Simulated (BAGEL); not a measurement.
**C2H5O (SMILES CC[O]) at UHF/def2-SV(P) (density fitting with svp-jkfit)**

What is the energy change on altering one bond length of C2H5O at UHF/def2-SV(P) (density fitting with svp-jkfit)? 

Program for the calculation: BAGEL 1.2.2.

1 further run of the same task is left out (set aside as unsound or not needed).

### Step 1. The system as given

The species is C2H5O (8 atoms), meant as a doublet with charge 0. As SMILES, `CC[O]`. The coordinates come from a PBE0-D4/def2-TZVP relaxation.

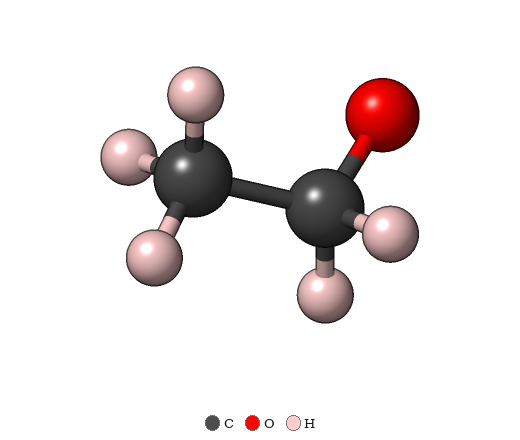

Viewed from a chosen angle; carbon dark grey, oxygen red, hydrogen pink.

### Step 2. The energy at UHF/def2-SV(P) (density fitting with svp-jkfit)

File job.json:

```json
{ "bagel": [

{
  "title": "molecule",
  "basis": "def2-sv_p_.json",
  "df_basis": "svp-jkfit",
  "angstrom": true,
  "geometry": [
    { "atom": "C", "xyz": [   -0.448800,    0.594100,   -0.264500 ] },
    { "atom": "C", "xyz": [    0.392800,   -0.560600,    0.239800 ] },
    { "atom": "O", "xyz": [    1.676500,   -0.263400,    0.560000 ] },
    { "atom": "H", "xyz": [   -1.464700,    0.263300,   -0.495200 ] },
    { "atom": "H", "xyz": [   -0.010900,    1.018500,   -1.170000 ] },
    { "atom": "H", "xyz": [   -0.505800,    1.382200,    0.488700 ] },
    { "atom": "H", "xyz": [    0.422200,   -1.394700,   -0.489000 ] },
    { "atom": "H", "xyz": [   -0.061300,   -1.039300,    1.130100 ] }
  ]
},
{
  "title": "uhf",
  "nopen": 1
},
{
  "title": "print",
  "file": "orbitals.molden",
  "orbitals": true
}

]}
```

The basis set def2-SV(P) is read from a file made from the Basis Set Exchange's data (not shown).

Started as:

```
$ BAGEL_NUM_THREADS=1 BAGEL job.json > job.out
```

Log:

```text
* using 1 threads per process

  ===============================================================
  ===============================================================

  *** Geometry ***

  { "atom" : "C", "xyz" : [     -0.848109,      1.122686,     -0.499833 ] },
  { "atom" : "C", "xyz" : [      0.742284,     -1.059380,      0.453156 ] },
  { "atom" : "O", "xyz" : [      3.168126,     -0.497754,      1.058247 ] },
  { "atom" : "H", "xyz" : [     -2.767882,      0.497565,     -0.935792 ] },
  { "atom" : "H", "xyz" : [     -0.020598,      1.924686,     -2.210980 ] },
  { "atom" : "H", "xyz" : [     -0.955823,      2.611979,      0.923509 ] },
  { "atom" : "H", "xyz" : [      0.797842,     -2.635601,     -0.924076 ] },
  { "atom" : "H", "xyz" : [     -0.115840,     -1.963992,      2.135579 ] },

  Number of auxiliary basis functions:      317

  Since a DF basis is specified, we compute 2- and 3-index integrals:
    o Being stored without compression. Storage requirement is 0.007 GB

  Number of basis functions:       52
  Number of electrons      :       25

    * METHOD: MOLECULE                             0.08

  *** Open-shell HF ***

  === Nuclear Repulsion ===
    74.5121426240

      * DIIS with orbital gradients will be used.

  === UHF iteration (def2-sv_p_.json) ===
      0       -153.04383292          0.05018550           0.02
      1       -153.21163807          0.03725090           0.03
      2       -153.28444327          0.02201989           0.03
      3       -153.32077451          0.00515462           0.03
      4       -153.32801233          0.00197179           0.03
      5       -153.32890146          0.00057221           0.03
      6       -153.32898173          0.00014243           0.03
      7       -153.32899328          0.00001505           0.03
      8       -153.32899546          0.00000859           0.03
      9       -153.32899643          0.00000446           0.02
     10       -153.32899679          0.00000267           0.03
     11       -153.32899684          0.00000202           0.03
     12       -153.32899685          0.00000195           0.03
     13       -153.32899685          0.00000191           0.03
     14       -153.32899686          0.00000186           0.03
     15       -153.32899687          0.00000170           0.03
     16       -153.32899690          0.00000142           0.03
     17       -153.32899693          0.00000106           0.03
     18       -153.32899695          0.00000055           0.03
     19       -153.32899695          0.00000029           0.03
     20       -153.32899696          0.00000017           0.03
     21       -153.32899696          0.00000011           0.03
     22       -153.32899696          0.00000006           0.03
     23       -153.32899696          0.00000003           0.03
     24       -153.32899696          0.00000002           0.03
     25       -153.32899696          0.00000002           0.03
     26       -153.32899696          0.00000002           0.03
     27       -153.32899696          0.00000002           0.03
     28       -153.32899696          0.00000001           0.03
     29       -153.32899696          0.00000001           0.03
     30       -153.32899696          0.00000001           0.03
    * SCF iteration converged.

    * S^2 (UHF) is 0.7580

    * Permanent dipole moment:
           (    0.718824,     0.172193,     0.177257) a.u.

    * METHOD: UHF                                  0.88

    * METHOD: PRINT                                0.01

  ===============================================================
```

It took 1.1 s on 1 thread of Arm Neoverse V1, shared host.

### Step 3. The distorted shape at the same level

File input.json:

```json
{ "bagel" : [

{
  "title" : "molecule",
  "basis" : "def2-sv_p_.json",
  "df_basis" : "svp-jkfit",
  "angstrom" : "true",
  "geometry" : [
    { "atom" : "C", "xyz" : [      -0.454498,       0.672888,      -0.189201 ] },
    { "atom" : "C", "xyz" : [       0.387102,      -0.481812,       0.315099 ] },
    { "atom" : "O", "xyz" : [       1.670802,      -0.184612,       0.635299 ] },
    { "atom" : "H", "xyz" : [      -1.470398,       0.342088,      -0.419901 ] },
    { "atom" : "H", "xyz" : [      -0.016598,       1.097288,      -1.094701 ] },
    { "atom" : "H", "xyz" : [      -0.505800,       1.382200,       0.488700 ] },
    { "atom" : "H", "xyz" : [       0.416502,      -1.315912,      -0.413701 ] },
    { "atom" : "H", "xyz" : [      -0.066998,      -0.960512,       1.205399 ] }
  ]
},

{ "title" : "uhf", "nopen" : 1 },

{ "title" : "print", "file" : "orbitals.molden", "orbitals" : "true" }

]}
```

The basis set def2-SV(P) is read from a file made from the Basis Set Exchange's data (not shown).

Started as:

```
$ BAGEL_NUM_THREADS=1 BAGEL input.json > input.out
```

Log:

```text
* using 1 threads per process

  ===============================================================
  ===============================================================

  *** Geometry ***

  { "atom" : "C", "xyz" : [     -0.858877,      1.271574,     -0.357538 ] },
  { "atom" : "C", "xyz" : [      0.731517,     -0.910493,      0.595451 ] },
  { "atom" : "O", "xyz" : [      3.157358,     -0.348866,      1.200541 ] },
  { "atom" : "H", "xyz" : [     -2.778650,      0.646453,     -0.793498 ] },
  { "atom" : "H", "xyz" : [     -0.031366,      2.073574,     -2.068685 ] },
  { "atom" : "H", "xyz" : [     -0.955823,      2.611979,      0.923509 ] },
  { "atom" : "H", "xyz" : [      0.787075,     -2.486713,     -0.781782 ] },
  { "atom" : "H", "xyz" : [     -0.126608,     -1.815105,      2.277874 ] },

  Number of auxiliary basis functions:      317

  Since a DF basis is specified, we compute 2- and 3-index integrals:
    o Being stored without compression. Storage requirement is 0.007 GB

  Number of basis functions:       52
  Number of electrons      :       25

    * METHOD: MOLECULE                             0.08

  *** Open-shell HF ***

  === Nuclear Repulsion ===
    74.9615747637

      * DIIS with orbital gradients will be used.

  === UHF iteration (def2-sv_p_.json) ===
      0       -153.03851194          0.05034791           0.02
      1       -153.20803059          0.03624202           0.02
      2       -153.27771150          0.02113700           0.02
      3       -153.31117976          0.00504525           0.02
      4       -153.31801430          0.00191073           0.02
      5       -153.31884585          0.00054159           0.02
      6       -153.31891884          0.00013820           0.02
      7       -153.31892943          0.00001570           0.02
      8       -153.31893145          0.00000938           0.02
      9       -153.31893236          0.00000519           0.02
     10       -153.31893265          0.00000322           0.02
     11       -153.31893275          0.00000108           0.02
     12       -153.31893275          0.00000073           0.02
     13       -153.31893275          0.00000048           0.02
     14       -153.31893275          0.00000028           0.02
     15       -153.31893275          0.00000018           0.02
     16       -153.31893275          0.00000017           0.02
     17       -153.31893275          0.00000017           0.02
     18       -153.31893275          0.00000016           0.02
     19       -153.31893275          0.00000016           0.03
     20       -153.31893275          0.00000015           0.02
     21       -153.31893275          0.00000013           0.03
     22       -153.31893275          0.00000009           0.03
     23       -153.31893275          0.00000006           0.02
     24       -153.31893275          0.00000004           0.03
     25       -153.31893275          0.00000001           0.02
     26       -153.31893275          0.00000001           0.02
    * SCF iteration converged.

    * S^2 (UHF) is 0.7580

    * Permanent dipole moment:
           (    0.723246,     0.151897,     0.164299) a.u.

    * METHOD: UHF                                  0.72

    * METHOD: PRINT                                0.01

  ===============================================================
```

Run time: 0.95 s. Hardware: 1 thread of Arm Neoverse V1, shared host.

### Step 4. Results

At UHF/def2-SV(P) (density fitting with svp-jkfit):

| quantity | value |
| --- | --- |
| first shape: total energy | -153.32900 Eh |
| first shape: dipole moment | 1.93 D |
| first shape: ⟨S²⟩ | 0.758 |
| distorted shape: total energy | -153.31893 Eh |
| distorted shape: dipole moment | 1.92 D |
| distorted shape: ⟨S²⟩ | 0.758 |
| energy change with the C1–H6 bond shortened from 1.092 to 0.982 Å | 0.274 eV |

**Reading.** With the C1–H6 bond shortened from 1.092 to 0.982 Å the energy rises by 0.27 eV (26.4 kJ/mol). The first shape isn't relaxed at this level, so the change isn't measured from a minimum.
